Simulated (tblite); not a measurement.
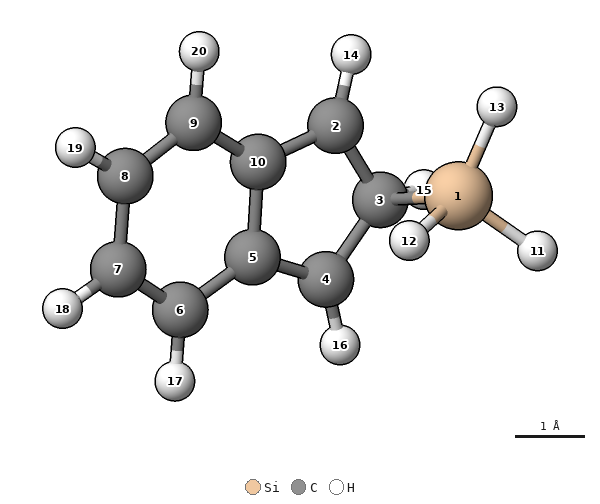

*The structure as given in the input (ball-and-stick view, seen at a tilt; atoms are numbered from 1 in the order of the input).*

# Run report: C$_{9}$H$_{10}$Si, saddle-point search

System: C$_{9}$H$_{10}$Si, SMILES [SiH3][C@H]1C=Cc2ccccc21.
Method: GFN2-xTB saddle search (eigenvector following) and harmonic vibrations, gas phase (tblite 0.8.0).

### The input
```
{"job": {"xc": "GFN2-xTB", "basis": "xTB", "kind": "saddle"}, "charge": 0, "multiplicity": 1}
Si    -2.121136     0.423429    -1.366990
C     -0.277667    -0.912072    -1.290077
C     -0.208507     0.372830    -1.967575
C      0.454754     1.280407    -1.092585
C      0.737595     0.614501     0.095793
C      1.336345     1.041949     1.298880
C      1.451615     0.157059     2.331906
C      0.980079    -1.169176     2.221767
C      0.408814    -1.623537     1.067759
C      0.286916    -0.744034    -0.022385
H     -2.654087     1.531920    -2.177677
H     -2.144389     0.763640     0.044433
H     -2.950074    -0.732260    -1.722300
H     -0.513133    -1.846089    -1.766100
H     -0.191124     0.476165    -3.040585
H      0.687034     2.303713    -1.324247
H      1.693049     2.058227     1.390948
H      1.905737     0.466735     3.262640
H      1.073317    -1.825613     3.075281
H      0.044863    -2.637794     0.981113
```

The first line tells a small driver script what to run in tblite; the rest is the geometry in Å.

Machine: 1 CPU thread, shared host.

Command:
```bash
OMP_NUM_THREADS=1 python <driver script> task.json out
```

### Log
```
step      E/eV     max force
  0    -708.86964   0.0468
  1    -708.87902   0.0608
  2    -708.88131   0.0616
  3    -708.88152   0.0073
  4    -708.88154   0.0146
  5    -708.88156   0.0022
lowest wavenumbers (cm-1): -195.5 106.6 169.2 203.8 243.0 363.6
```

### Trajectory as extended XYZ (Å, eV, eV/Å), 5 of the 6 frames kept, from step=0 to step=5
```
20
Properties=species:S:1:pos:R:3:forces:R:3 step=0 energy=-708.86964
Si   -2.1211    0.4234   -1.3670    0.0060  -0.0090  -0.0030
C    -0.2777   -0.9121   -1.2901   -0.0300   0.0060   0.0100
C    -0.2085    0.3728   -1.9676    0.0130  -0.0040  -0.0010
C     0.4548    1.2804   -1.0926   -0.0030  -0.0060   0.0010
C     0.7376    0.6145    0.0958   -0.0100  -0.0020   0.0040
C     1.3363    1.0419    1.2989   -0.0080   0.0030   0.0000
C     1.4516    0.1571    2.3319   -0.0010   0.0020   0.0010
C     0.9801   -1.1692    2.2218    0.0120   0.0010   0.0000
C     0.4088   -1.6235    1.0678    0.0040  -0.0020   0.0030
C     0.2869   -0.7440   -0.0224   -0.0130   0.0010   0.0100
H    -2.6541    1.5319   -2.1777    0.0430   0.0170   0.0070
H    -2.1444    0.7636    0.0444   -0.0080  -0.0160  -0.0070
H    -2.9501   -0.7323   -1.7223   -0.0170   0.0220  -0.0360
H    -0.5131   -1.8461   -1.7661   -0.0120   0.0020   0.0120
H    -0.1911    0.4762   -3.0406   -0.0030  -0.0070   0.0000
H     0.6870    2.3037   -1.3242   -0.0070  -0.0040   0.0010
H     1.6930    2.0582    1.3909   -0.0130   0.0030  -0.0020
H     1.9057    0.4667    3.2626   -0.0010   0.0060  -0.0010
H     1.0733   -1.8256    3.0753    0.0310  -0.0030  -0.0060
H     0.0449   -2.6378    0.9811    0.0180  -0.0070   0.0070
20
Properties=species:S:1:pos:R:3:forces:R:3 step=1 energy=-708.87902
Si   -2.1203    0.4131   -1.3730   -0.0440  -0.0140  -0.0110
C    -0.3086   -0.9096   -1.2758   -0.0170   0.0090  -0.0100
C    -0.2002    0.3653   -1.9675    0.0110  -0.0120   0.0050
C     0.4520    1.2738   -1.0942    0.0010  -0.0050  -0.0010
C     0.7235    0.6136    0.1032   -0.0050   0.0010   0.0030
C     1.3255    1.0474    1.3006   -0.0030  -0.0020   0.0030
C     1.4593    0.1621    2.3324   -0.0010   0.0010  -0.0010
C     0.9993   -1.1666    2.2240    0.0040  -0.0040   0.0000
C     0.4062   -1.6203    1.0788    0.0050   0.0010   0.0050
C     0.2668   -0.7412   -0.0077   -0.0020  -0.0020   0.0120
H    -2.6054    1.5748   -2.1449    0.0300  -0.0240   0.0240
H    -2.1732    0.7067    0.0485   -0.0100  -0.0080  -0.0240
H    -2.9664   -0.7028   -1.8165    0.0260   0.0550   0.0010
H    -0.5284   -1.8479   -1.7516   -0.0040   0.0030   0.0070
H    -0.1899    0.4624   -3.0407   -0.0010  -0.0030   0.0010
H     0.6928    2.2942   -1.3299   -0.0030  -0.0030   0.0010
H     1.6746    2.0666    1.3889   -0.0060   0.0000  -0.0010
H     1.9220    0.4749    3.2579   -0.0010   0.0030  -0.0020
H     1.1202   -1.8286    3.0703    0.0120   0.0060  -0.0130
H     0.0500   -2.6378    0.9970    0.0080  -0.0020   0.0030
20
Properties=species:S:1:pos:R:3:forces:R:3 step=2 energy=-708.88131
Si   -2.1218    0.4076   -1.3797   -0.0510  -0.0140  -0.0080
C    -0.3325   -0.9075   -1.2642   -0.0030   0.0110  -0.0200
C    -0.1940    0.3594   -1.9662    0.0070  -0.0160   0.0090
C     0.4501    1.2685   -1.0943    0.0040  -0.0030  -0.0010
C     0.7116    0.6131    0.1103   -0.0010   0.0030  -0.0010
C     1.3162    1.0512    1.3034    0.0010  -0.0050   0.0060
C     1.4658    0.1648    2.3332   -0.0010   0.0020  -0.0030
C     1.0163   -1.1662    2.2249   -0.0030  -0.0080   0.0010
C     0.4055   -1.6188    1.0869    0.0050   0.0030   0.0060
C     0.2504   -0.7391    0.0045    0.0040  -0.0030   0.0110
H    -2.5697    1.5997   -2.1296    0.0100  -0.0320   0.0220
H    -2.2029    0.6764    0.0452   -0.0060  -0.0010  -0.0210
H    -2.9758   -0.6781   -1.8794    0.0360   0.0470   0.0170
H    -0.5411   -1.8490   -1.7391    0.0020   0.0020   0.0030
H    -0.1874    0.4514   -3.0395    0.0010   0.0000   0.0010
H     0.6980    2.2866   -1.3329    0.0000  -0.0020   0.0010
H     1.6586    2.0728    1.3897    0.0000  -0.0020   0.0000
H     1.9356    0.4795    3.2545   -0.0010   0.0010  -0.0030
H     1.1606   -1.8332    3.0639   -0.0040   0.0140  -0.0180
H     0.0564   -2.6391    1.0082    0.0000   0.0030  -0.0010
20
Properties=species:S:1:pos:R:3:forces:R:3 step=4 energy=-708.88154
Si   -2.1230    0.4080   -1.3784   -0.0080   0.0030  -0.0090
C    -0.3317   -0.9094   -1.2636    0.0020  -0.0040   0.0040
C    -0.1952    0.3569   -1.9655   -0.0030   0.0040  -0.0030
C     0.4500    1.2668   -1.0951   -0.0010   0.0000   0.0000
C     0.7127    0.6125    0.1095    0.0000  -0.0010   0.0010
C     1.3178    1.0515    1.3020   -0.0010   0.0020  -0.0020
C     1.4661    0.1664    2.3327    0.0000  -0.0010   0.0010
C     1.0157   -1.1644    2.2254    0.0020   0.0020   0.0010
C     0.4065   -1.6185    1.0877   -0.0020  -0.0010  -0.0020
C     0.2519   -0.7400    0.0046   -0.0020   0.0000  -0.0040
H    -2.5669    1.6083   -2.1143    0.0020  -0.0080   0.0050
H    -2.2130    0.6634    0.0476    0.0010  -0.0030  -0.0050
H    -2.9706   -0.6702   -1.8970    0.0080   0.0100   0.0070
H    -0.5405   -1.8514   -1.7372   -0.0010   0.0000  -0.0010
H    -0.1896    0.4489   -3.0389    0.0000   0.0000   0.0000
H     0.6968    2.2850   -1.3344    0.0000   0.0010   0.0000
H     1.6614    2.0727    1.3870   -0.0010   0.0010   0.0000
H     1.9356    0.4818    3.2536    0.0000   0.0000   0.0010
H     1.1584   -1.8298    3.0647    0.0010  -0.0040   0.0060
H     0.0575   -2.6388    1.0096    0.0000   0.0000   0.0010
20
Properties=species:S:1:pos:R:3:forces:R:3 step=5 energy=-708.88156
Si   -2.1225    0.4072   -1.3787   -0.0010   0.0000   0.0020
C    -0.3327   -0.9083   -1.2638    0.0000   0.0000  -0.0020
C    -0.1942    0.3579   -1.9659    0.0010  -0.0010   0.0010
C     0.4506    1.2673   -1.0951    0.0000   0.0000   0.0000
C     0.7122    0.6127    0.1098    0.0000   0.0000   0.0000
C     1.3172    1.0515    1.3023    0.0000   0.0000   0.0000
C     1.4662    0.1660    2.3327    0.0000   0.0000   0.0000
C     1.0159   -1.1648    2.2251    0.0000   0.0000   0.0000
C     0.4055   -1.6183    1.0877    0.0000   0.0000   0.0000
C     0.2508   -0.7394    0.0048    0.0010   0.0000   0.0000
H    -2.5674    1.6049   -2.1171    0.0000   0.0000   0.0000
H    -2.2114    0.6653    0.0466    0.0000   0.0000   0.0000
H    -2.9709   -0.6718   -1.8922   -0.0010   0.0000   0.0000
H    -0.5409   -1.8503   -1.7379    0.0000   0.0000   0.0000
H    -0.1888    0.4500   -3.0393    0.0000   0.0000   0.0000
H     0.6982    2.2853   -1.3342    0.0000   0.0000   0.0000
H     1.6605    2.0728    1.3877    0.0000   0.0000   0.0000
H     1.9362    0.4811    3.2536    0.0000   0.0000   0.0000
H     1.1594   -1.8307    3.0642   -0.0010   0.0000   0.0000
H     0.0562   -2.6384    1.0096    0.0000   0.0000   0.0000
```

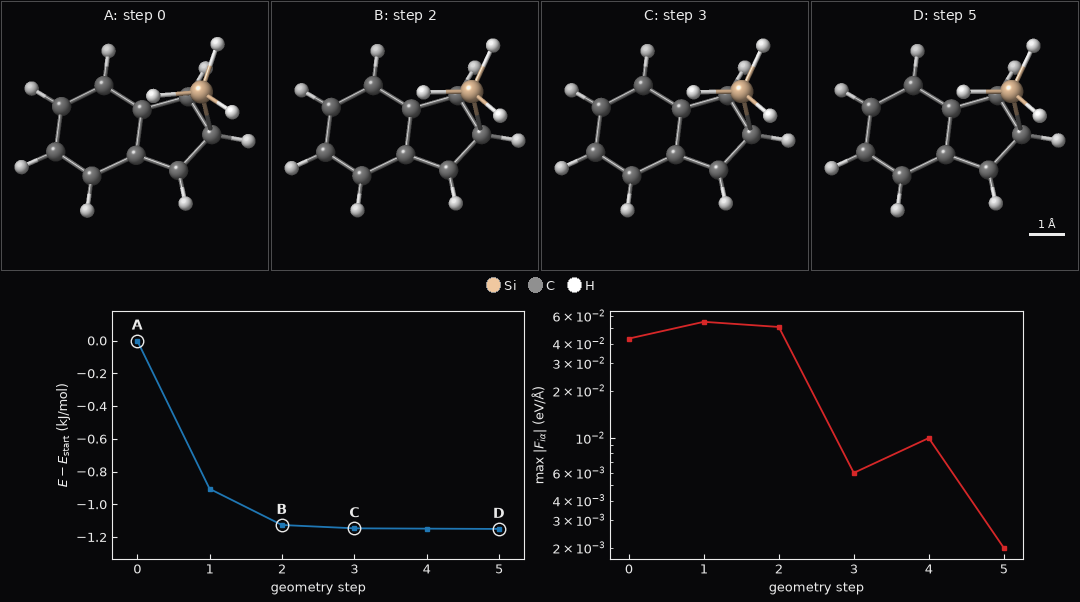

*Frames of the saddle-point search (ball-and-stick view, seen at a tilt) above the curves, on which the letters mark them (steps are counted from 0).*

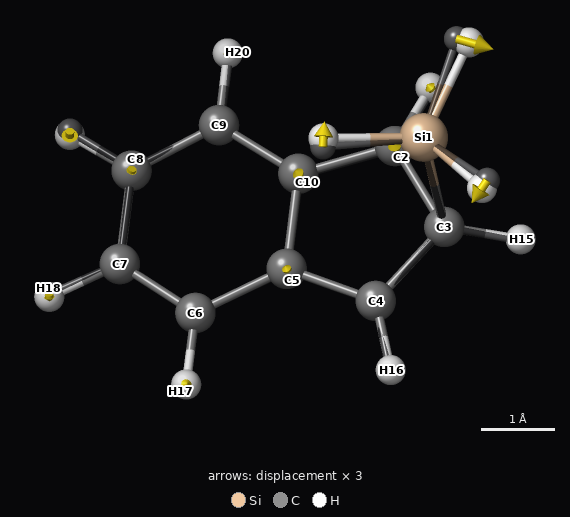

*Start (faint) and end (solid) with the displacements as yellow arrows, magnified 3 times (ball-and-stick view, seen at a tilt). The two geometries are laid on each other by the best rigid fit.*

The energy falls by 1.15 kJ/mol in 5 geometry steps. The largest force component goes from 0.043 to 0.002 eV/Å. The largest move after the best rigid fit is that of H13, 0.18 Å. Largest moves by element: H 0.18 Å, C 0.06 Å, Si 0.02 Å. Among the contacts that change: Si1–C3 2.005 → 2.016 Å, C3–C4 1.425 → 1.415 Å, C2–C10 1.398 → 1.407 Å, C4–C5 1.391 → 1.396 Å. Among the angles that change: Si1–C3–C2 80.6° → 77.9°, C3–Si1–H12 108.2° → 110.4°, C3–Si1–H11 101.5° → 99.3°. (Atoms are counted from 1 in the order of the input.)

### Results in brief

| quantity | value |
| --- | --- |
| outcome | converged |
| total energy | −708.8816 eV |
| point group | C1 |
| wall time | 4 s |
| peak memory | 0.19 GiB |

Hardware: one thread of Arm Neoverse V1. The machine was shared with other jobs.
